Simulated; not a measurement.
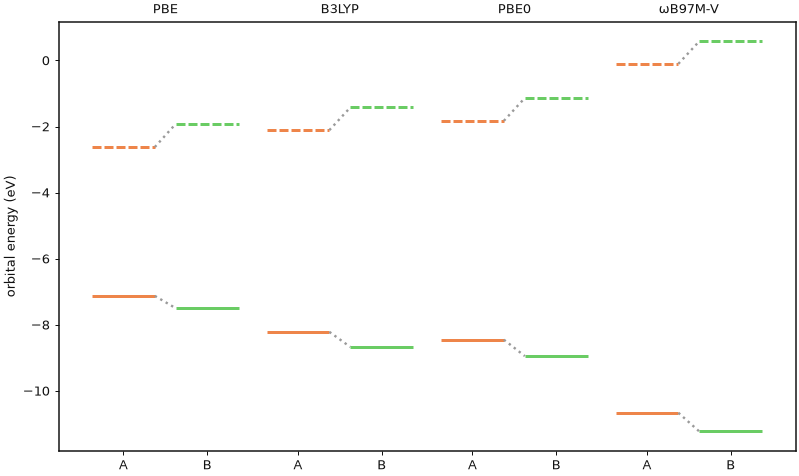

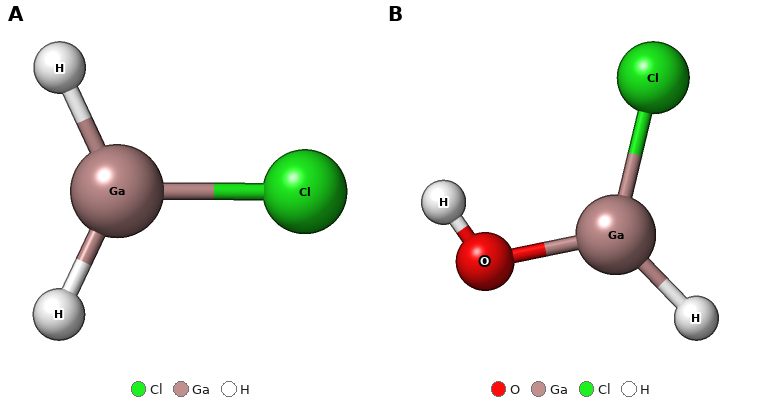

One change: A, GaH₂Cl (SMILES [Cl][GaH2]), becomes B, GaH₂OCl (SMILES [OH][GaH][Cl]). H on Ga is replaced by OH. HOMO (solid) and LUMO (dashed) computed in def2-TZVPP at PBE0-D4/def2-TZVP geometries, both minima by their frequencies, gas phase. Empty levels above zero depend strongly on the basis.

**What does the change do to HOMO and LUMO?**

PBE: the HOMO falls by 0.38 eV, the LUMO rises by 0.70 eV, and the separation goes from 4.50 to 5.58 eV. B3LYP: the HOMO falls by 0.46 eV, the LUMO rises by 0.69 eV, and the separation goes from 6.10 to 7.25 eV. PBE0: the HOMO falls by 0.50 eV, the LUMO rises by 0.69 eV, and the separation goes from 6.62 to 7.81 eV. ωB97M-V: the HOMO falls by 0.57 eV, the LUMO rises by 0.68 eV, and the separation goes from 10.56 to 11.81 eV.

**Do the functionals agree on the effect?**

They agree on the direction for both levels; the HOMO shift lies between −0.57 and −0.38 eV and the LUMO shift between 0.68 and 0.70 eV, while the separations themselves differ by up to 6.2 eV between functionals.
